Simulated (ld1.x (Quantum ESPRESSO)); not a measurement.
# Pseudopotential generation for iron: ultrasoft, PBEsol

Do these settings give a usable potential? It is generated, then checked for transferability, scattering, ghosts and hardness.

Program: ld1.x (Quantum ESPRESSO) 7.5. Reference atom: PBEsol, scalar-relativistic, spherical and spin-unpolarised. All values are calculated.

**1. Settings**

The settings as typed:

```json
{"element": "iron (Fe, Z = 26)", "type": "ultrasoft", "frozen core": "[Ne]", "valence charge": "16", "reference configuration": "3s2 3p6 3d6 4s2 4p0", "partial waves": "3s (bound): rcut 1.40, rcutus 1.65 bohr; 4s (bound): rcut 1.40, rcutus 1.65 bohr; 3p (bound): rcut 1.25, rcutus 1.65 bohr; 4p (bound, empty): rcut 1.25, rcutus 1.65 bohr; 3d (bound): rcut 0.80, rcutus 0.85 bohr; 3d channel at 3 Ry: rcut 0.80, rcutus 0.85 bohr", "local potential": "all-electron potential smoothed inside 1.15 bohr (lloc = -1)", "core correction": "not asked for", "augmentation charge": "PSQ, inside the norm-conserving radii"}
```

**2. Generation**

File Fe.in:

```
 &input
   title='Fe', zed=26., rel=1, dft='PBESOL', iswitch=3,
   config='[Ar] 3d6 4s2 4p0',
   nld=3, rlderiv=1.80, eminld=-9.0, emaxld=5.0, deld=0.04
 /
 &inputp
   pseudotype=3, tm=.true., lloc=-1, rcloc=1.15,
   nlcc=.false.,
   which_augfun='PSQ', rmatch_augfun_nc=.true.,
   file_pseudopw='Fe.UPF', file_wfcaegen='ae.wfc', file_wfcncgen='nc.wfc', file_beta='beta', file_chi='chi', file_wfcusgen='us.wfc'
 /
6
3S  1  0   2.00   0.00  1.40  1.65  0.0
4S  2  0   2.00   0.00  1.40  1.65  0.0
3P  2  1   6.00   0.00  1.25  1.65  0.0
4P  3  1   0.00   0.00  1.25  1.65  0.0
3D  3  2   6.00   0.00  0.80  0.85  0.0
3D  3  2   0.00   3.00  0.80  0.85  0.0
 &test
   configts(1)='3s2 3p6 3d6 4s2 4p0'
 /
```

Command:

```console
$ ld1.x < Fe.in > Fe.out
```

Output in Fe.out (without the banner and most projector matrices):

```text
     Program LD1 v.7.5
     --------------------------- All-electron run ----------------------------

     Fe
     scalar relativistic calculation

     atomic number is 26.00
     dft =PBESOL   lsd =0 sic =0 latt =0  beta=0.20 tr2=1.0E-14
     Exchange-correlation= PBESOL
                           (   1   4  10   8   0   0   0)
     mesh =1191 r(mesh) = 101.18024 a.u. xmin = -7.00 dx = 0.01250
     1 Ry =  13.60569312 eV, c = 137.03599908

     n l     nl                  e(Ry)          e(Ha)          e(eV)
     1 0     1S 1( 2.00)      -513.8799      -256.9400     -6991.6928
     2 0     2S 1( 2.00)       -60.1837       -30.0918      -818.8409
     2 1     2P 1( 6.00)       -51.3016       -25.6508      -697.9943
     3 0     3S 1( 2.00)        -6.8917        -3.4458       -93.7661
     3 1     3P 1( 6.00)        -4.4043        -2.2022       -59.9241
     3 2     3D 1( 6.00)        -0.5534        -0.2767        -7.5291
     4 0     4S 1( 2.00)        -0.3903        -0.1952        -5.3104
     4 1     4P 1( 0.00)        -0.0955        -0.0477        -1.2992

     final scf error:  3.2E-15 reached in  33 iterations

     Etot =   -2542.526533 Ry,   -1271.263267 Ha,  -34592.835771 eV

     Ekin =    2572.635545 Ry,    1286.317773 Ha,   35002.489744 eV
     Encl =   -6082.404145 Ry,   -3041.202072 Ha,  -82755.324243 eV
     Eh   =    1075.906622 Ry,     537.953311 Ha,   14638.455326 eV
     Exc  =    -108.664556 Ry,     -54.332278 Ha,   -1478.456598 eV

     normalization and overlap integrals

     s(1S/1S) =  1.000000  <r> =   0.0585  <r2> =    0.0046  r(max) =   0.0385
     s(2S/2S) =  1.000000  <r> =   0.2672  <r2> =    0.0843  r(max) =   0.2213
     s(2P/2P) =  1.000000  <r> =   0.2357  <r2> =    0.0683  r(max) =   0.1790
     s(3S/3S) =  1.000000  <r> =   0.8113  <r2> =    0.7603  r(max) =   0.6990
     s(3P/3P) =  1.000000  <r> =   0.8582  <r2> =    0.8698  r(max) =   0.7167
     s(3D/3D) =  1.000000  <r> =   1.1413  <r2> =    1.7660  r(max) =   0.7078
     s(4S/4S) =  1.000000  <r> =   2.9755  <r2> =   10.3099  r(max) =   2.4095
     s(4P/4P) =  1.000000  <r> =   4.4149  <r2> =   23.5862  r(max) =   3.2933

     ------------------------ End of All-electron run ------------------------

     --------------------- Generating US pseudopotential ---------------------

      Generating local potential from pseudized AE potential:
      Matching radius rcloc =   1.1500

      Local pseudo, rcloc= 1.152 Estimated cut-off energy=    18.68 Ry
      Wfc-us  3S rcutus= 1.635  Estimated cut-off energy=    21.17 Ry
      Wfc-us  4S rcutus= 1.635  Estimated cut-off energy=    43.72 Ry
      Wfc-us  3P rcutus= 1.635  Estimated cut-off energy=    32.21 Ry
      Wfc-us  4P rcutus= 1.635  Estimated cut-off energy=    61.10 Ry
      Wfc-us  3D rcutus= 0.854  Estimated cut-off energy=   153.83 Ry
      Wfc-us  3D rcutus= 0.854  Estimated cut-off energy=   166.65 Ry

     Q pseudized with Bessel functions
     Expected ecutrho=     671.1308 due to l1=  2   l2=  2

     ------------------- End of pseudopotential generation -------------------

     [... the all-electron block is printed once more ...]


     Computing logarithmic derivative in   1.79620
     Computing logarithmic derivative in   1.79620
     Computing the partial wave expansion
     R is outside the sphere for l=    0 j= 0.00
     R is outside the sphere for l=    0 j= 0.00
     R is outside the sphere for l=    1 j= 0.00
     R is outside the sphere for l=    1 j= 0.00
     R is outside the sphere for l=    2 j= 0.00
     R is outside the sphere for l=    2 j= 0.00

     ---------------------- Testing the pseudopotential ----------------------

     Fe
     scalar relativistic calculation

     atomic number is 26.00   valence charge is 16.00
     dft =PBESOL   lsd =0 sic =0 latt =0  beta=0.20 tr2=1.0E-14
     mesh =1191 r(mesh) = 101.18024 xmin = -7.00 dx = 0.01250

     n l     nl             e AE (Ry)        e PS (Ry)    De AE-PS (Ry)
     1 0     3S   1( 2.00)       -6.89168       -6.89164       -0.00004
     2 1     3P   1( 6.00)       -4.40434       -4.40430       -0.00004
     3 2     3D   1( 6.00)       -0.55338       -0.55336       -0.00002
     2 0     4S   1( 2.00)       -0.39031       -0.39031       -0.00001
     3 1     4P   1( 0.00)       -0.09549       -0.09549       -0.00000

     eps = 5.5E-15  iter =  7

     Etot =   -2542.526533 Ry,   -1271.263267 Ha,  -34592.835771 eV
     Etotps =  -249.938669 Ry,    -124.969334 Ha,   -3400.588828 eV

     Ekin =      91.944315 Ry,      45.972158 Ha,    1250.966140 eV
     Encl =    -552.082818 Ry,    -276.041409 Ha,   -7511.469397 eV
     Ehrt =     213.541277 Ry,     106.770639 Ha,    2905.377085 eV
     Ecxc =     -25.468832 Ry,     -12.734416 Ha,    -346.521112 eV
     Epseu=      22.127388 Ry,      11.063694 Ha,     301.058457 eV

     ---------------------- End of pseudopotential test ----------------------
```

Run time: 1.3 s. Hardware: 1 thread of Neoverse-V2, shared host. (Generation and the later configuration tests together.)

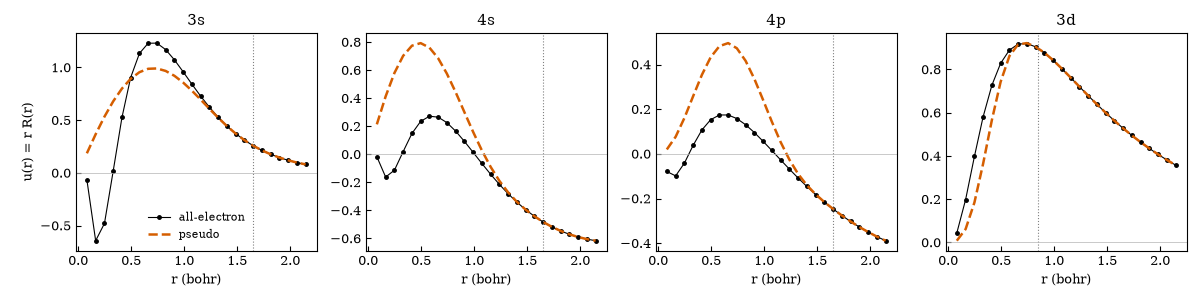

All-electron and pseudo partial waves (3s, 4s, 4p, 3d), with the matching radii dotted. The curves join 26 sampled radii, too few to resolve the innermost nodes.

**3. Configuration tests**

File Fe.test.in:

```
 &input
   title='Fe', zed=26., rel=1, dft='PBESOL', iswitch=2,
   config='[Ar] 3d6 4s2 4p0'
 /
 &test
   file_pseudo='Fe.UPF', nconf=8,
   configts(1)='3s2 3p6 3d6 4s2 4p0',
   configts(2)='3s2 3p6 3d6 4s1 4p0',
   configts(3)='3s2 3p6 3d6 4s0 4p0',
   configts(4)='3s2 3p6 3d5 4s0 4p0',
   configts(5)='3s2 3p6 3d6.5 4s1.5 4p0',
   configts(6)='3s2 3p6 3d6 4s0 4p2',
   configts(7)='3s2 3p6 3d5 4s2 4p0',
   configts(8)='3s2 3p6 3d7 4s0 4p0'
 /
```

Command:

```console
$ ld1.x < Fe.test.in > Fe.test.out
```

Fe.test.out, the pseudopotential blocks:

```text
     ---------------------- Testing the pseudopotential ----------------------

     Fe
     scalar relativistic calculation

     atomic number is 26.00   valence charge is 16.00
     dft =PBESOL   lsd =0 sic =0 latt =0  beta=0.20 tr2=1.0E-14
     mesh =1191 r(mesh) = 101.18024 xmin = -7.00 dx = 0.01250

     n l     nl             e AE (Ry)        e PS (Ry)    De AE-PS (Ry)
     1 0     3S   1( 2.00)       -6.89168       -6.89164       -0.00004
     2 1     3P   1( 6.00)       -4.40434       -4.40430       -0.00004
     3 2     3D   1( 6.00)       -0.55338       -0.55336       -0.00002
     2 0     4S   1( 2.00)       -0.39031       -0.39031       -0.00001
     3 1     4P   1( 0.00)       -0.09549       -0.09549       -0.00000

     eps = 9.6E-15  iter =  7

     Etot =   -2542.526533 Ry,   -1271.263267 Ha,  -34592.835771 eV
     Etotps =  -249.938671 Ry,    -124.969335 Ha,   -3400.588852 eV

     Ekin =      91.944314 Ry,      45.972157 Ha,    1250.966117 eV
     Encl =    -552.082818 Ry,    -276.041409 Ha,   -7511.469400 eV
     Ehrt =     213.541277 Ry,     106.770639 Ha,    2905.377090 eV
     Ecxc =     -25.468832 Ry,     -12.734416 Ha,    -346.521112 eV
     Epseu=      22.127388 Ry,      11.063694 Ha,     301.058454 eV

     ---------------------- End of pseudopotential test ----------------------

     ---------------------- Testing the pseudopotential ----------------------

     Fe
     [...]
     n l     nl             e AE (Ry)        e PS (Ry)    De AE-PS (Ry)
     1 0     3S   1( 2.00)       -7.51873       -7.51817       -0.00056
     2 1     3P   1( 6.00)       -5.03237       -5.03163       -0.00074
     3 2     3D   1( 6.00)       -1.17477       -1.17469       -0.00008
     2 0     4S   1( 1.00)       -0.90596       -0.90596       -0.00000
     3 1     4P   1( 0.00)       -0.53612       -0.53741        0.00129

     eps = 6.5E-15  iter = 10

     Etot =   -2541.883795 Ry,   -1270.941898 Ha,  -34584.090870 eV
     Etotps =  -249.295875 Ry,    -124.647938 Ha,   -3391.843177 eV
     dEtot_ae =       0.642738 Ry
     dEtot_ps =       0.642795 Ry,   Delta E=      -0.000057 Ry

     [...]
     ---------------------- End of pseudopotential test ----------------------

     ---------------------- Testing the pseudopotential ----------------------

     Fe
     [...]
     n l     nl             e AE (Ry)        e PS (Ry)    De AE-PS (Ry)
     1 0     3S   1( 2.00)       -8.24446       -8.24436       -0.00010
     2 1     3P   1( 6.00)       -5.75858       -5.75761       -0.00097
     3 2     3D   1( 6.00)       -1.88776       -1.88827        0.00051
     2 0     4S   1( 0.00)       -1.46946       -1.46950        0.00004
     3 1     4P   1( 0.00)       -1.03466       -1.04323        0.00856  !

     eps = 4.3E-15  iter =  9

     Etot =   -2540.699320 Ry,   -1270.349660 Ha,  -34567.975261 eV
     Etotps =  -248.111285 Ry,    -124.055643 Ha,   -3375.726005 eV
     dEtot_ae =       1.827214 Ry
     dEtot_ps =       1.827386 Ry,   Delta E=      -0.000172 Ry

     [...]
     ---------------------- End of pseudopotential test ----------------------

     ---------------------- Testing the pseudopotential ----------------------

     Fe
     [...]
     n l     nl             e AE (Ry)        e PS (Ry)    De AE-PS (Ry)
     1 0     3S   1( 2.00)       -9.61863       -9.65101        0.03238  !
     2 1     3P   1( 6.00)       -7.11442       -7.13640        0.02198  !
     3 2     3D   1( 5.00)       -3.17346       -3.19364        0.02018  !
     2 0     4S   1( 0.00)       -2.27969       -2.28460        0.00491
     3 1     4P   1( 0.00)       -1.75335       -1.84052        0.08717  !

     eps = 3.9E-15  iter =  9

     Etot =   -2538.186606 Ry,   -1269.093303 Ha,  -34533.788044 eV
     Etotps =  -245.589974 Ry,    -122.794987 Ha,   -3341.421816 eV
     dEtot_ae =       4.339928 Ry
     dEtot_ps =       4.348697 Ry,   Delta E=      -0.008769 Ry

     [...]
     ---------------------- End of pseudopotential test ----------------------

     ---------------------- Testing the pseudopotential ----------------------

     Fe
     [...]
     n l     nl             e AE (Ry)        e PS (Ry)    De AE-PS (Ry)
     1 0     3S   1( 2.00)       -6.71045       -6.70652       -0.00393
     2 1     3P   1( 6.00)       -4.22872       -4.22565       -0.00307
     3 2     3D   1( 6.50)       -0.40466       -0.40343       -0.00123
     2 0     4S   1( 1.50)       -0.34942       -0.34962        0.00020
     3 1     4P   1( 0.00)       -0.07665       -0.07806        0.00141

     eps = 5.7E-15  iter = 10

     Etot =   -2542.580272 Ry,   -1271.290136 Ha,  -34593.566918 eV
     Etotps =  -249.991965 Ry,    -124.995982 Ha,   -3401.313954 eV
     dEtot_ae =      -0.053738 Ry
     dEtot_ps =      -0.053294 Ry,   Delta E=      -0.000444 Ry

     [...]
     ---------------------- End of pseudopotential test ----------------------

     ---------------------- Testing the pseudopotential ----------------------

     Fe
     [...]
     n l     nl             e AE (Ry)        e PS (Ry)    De AE-PS (Ry)
     1 0     3S   1( 2.00)       -7.13089       -7.13449        0.00360
     2 1     3P   1( 6.00)       -4.64402       -4.64205       -0.00197
     3 2     3D   1( 6.00)       -0.78319       -0.78291       -0.00028
     2 0     4S   1( 0.00)       -0.53062       -0.53205        0.00143
     3 1     4P   1( 2.00)       -0.20327       -0.20112       -0.00215

     eps = 3.8E-15  iter = 15

     Etot =   -2541.902569 Ry,   -1270.951284 Ha,  -34584.346299 eV
     Etotps =  -249.311204 Ry,    -124.655602 Ha,   -3392.051735 eV
     dEtot_ae =       0.623965 Ry
     dEtot_ps =       0.627467 Ry,   Delta E=      -0.003502 Ry

     [...]
     ---------------------- End of pseudopotential test ----------------------

     ---------------------- Testing the pseudopotential ----------------------

     Fe
     [...]
     n l     nl             e AE (Ry)        e PS (Ry)    De AE-PS (Ry)
     1 0     3S   1( 2.00)       -7.99928       -8.01772        0.01844  !
     2 1     3P   1( 6.00)       -5.49753       -5.51003        0.01250  !
     3 2     3D   1( 5.00)       -1.58458       -1.59362        0.00903  !
     2 0     4S   1( 2.00)       -1.03486       -1.03583        0.00097
     3 1     4P   1( 0.00)       -0.62423       -0.63963        0.01540  !

     eps = 6.4E-15  iter = 11

     Etot =   -2541.480352 Ry,   -1270.740176 Ha,  -34578.601748 eV
     Etotps =  -248.889000 Ry,    -124.444500 Ha,   -3386.307356 eV
     dEtot_ae =       1.046181 Ry
     dEtot_ps =       1.049671 Ry,   Delta E=      -0.003489 Ry

     [...]
     ---------------------- End of pseudopotential test ----------------------

     ---------------------- Testing the pseudopotential ----------------------

     Fe
     [...]
     n l     nl             e AE (Ry)        e PS (Ry)    De AE-PS (Ry)
     1 0     3S   1( 2.00)       -7.12003       -7.11167       -0.00836  !
     2 1     3P   1( 6.00)       -4.64562       -4.63836       -0.00726  !
     3 2     3D   1( 7.00)       -0.84291       -0.84043       -0.00248
     2 0     4S   1( 0.00)       -0.78389       -0.78452        0.00063
     3 1     4P   1( 0.00)       -0.44991       -0.45316        0.00324

     eps = 5.7E-15  iter = 11

     Etot =   -2542.041982 Ry,   -1271.020991 Ha,  -34586.243109 eV
     Etotps =  -249.452048 Ry,    -124.726024 Ha,   -3393.968020 eV
     dEtot_ae =       0.484552 Ry
     dEtot_ps =       0.486622 Ry,   Delta E=      -0.002070 Ry

     [...]
     ---------------------- End of pseudopotential test ----------------------
```

The tests as a table, with energies relative to 3s2 3p6 3d6 4s2 4p0.

| valence configuration | charge | ΔE all-electron (eV) | error AE − PS (meV) |
| --- | --- | --- | --- |
| 3s2 3p6 3d6 4s1 4p0 | +1 | 8.745 | -0.8 |
| 3s2 3p6 3d6 4s0 4p0 | +2 | 24.861 | -2.3 |
| 3s2 3p6 3d5 4s0 4p0 | +3 | 59.048 | -119 |
| 3s2 3p6 3d6.5 4s1.5 4p0 | 0 | -0.731 | -6.0 |
| 3s2 3p6 3d6 4s0 4p2 | 0 | 8.489 | -48 |
| 3s2 3p6 3d5 4s2 4p0 | +1 | 14.234 | -47 |
| 3s2 3p6 3d7 4s0 4p0 | +1 | 6.593 | -28 |

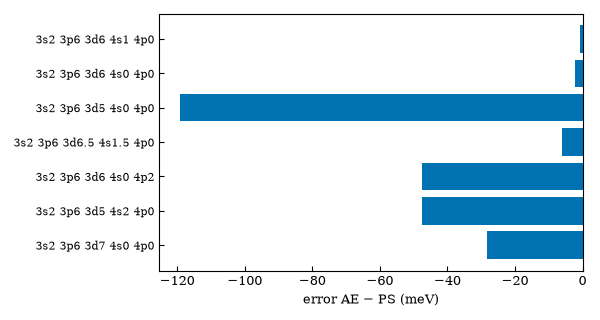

Error of the potential in each test configuration.

**4. Does it scatter like the atom?**

Taken from the files of the generation run. The phase is arctan(r·u′/u) with u = r·R, unwrapped, with energies in Ry. A pole is an energy at which the radial function vanishes at the test radius. The pseudo phase is shifted by a multiple of π to meet the all-electron one at the reference energy. Levels narrower than the energy grid can be missing from the poles. Left out: s, p, where the overlap operator is not positive , so their phases aren't trusted. The last column is the largest difference on the grid between −1 and +1 Ry.

| channel | radius (bohr) | reference (Ry) | poles AE | poles PS | window around the reference with phases within 0.05 rad (Ry) | largest difference near zero (rad) |
| --- | --- | --- | --- | --- | --- | --- |
| d | 1.80 | -0.55 | 0.10 | 0.10 | the whole range | 0.000 |

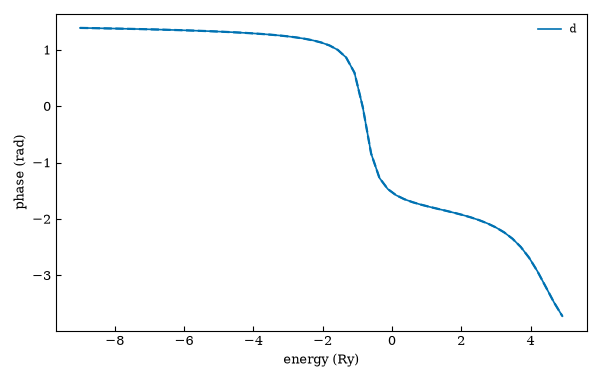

Phases by channel: all-electron solid, pseudo dashed.

**5. Plane-wave convergence, by spherical Bessel functions**

A separate test, outside the generator: the pseudo-atom's Hamiltonian at the reference potential is diagonalised in spherical Bessel functions j_l(qr) that vanish at 20 bohr, with q² up to the cutoff.

No cutoffs are read. The overlap operator is not positive in s, p (lowest eigenvalue -11.057), so the test is not defined there. The ghost test is not conclusive.

**6. Results**

```
                                                quantity                              value
                                                 cutoffs                     not determined
                                            bound ghosts                     not determined
                            largest test error (AE − PS)  -119 meV, for 3s2 3p6 3d5 4s0 4p0
largest phase difference near zero energy, channels read                          0.000 rad
         lowest eigenvalue of the overlap (Bessel basis)                        -11.057 (p)
               density cutoff estimated by the generator                             671 Ry
```

The overlap operator is not positive definite in s, p, so a plane-wave run would break down once the basis is large enough. By total energies transferability is fair for so large an energy: the largest error is 119 meV on 59.0 eV, for 3s2 3p6 3d5 4s0 4p0. That test lies far up in energy; among those under 40 eV, nearer to bonding, the largest error is 48 meV. No cutoffs are read. Ghosts could not be judged. Near zero energy the phases of the channels with partial waves that could be evaluated agree within 0.001 rad. All of this concerns the isolated atom, not yet a solid.
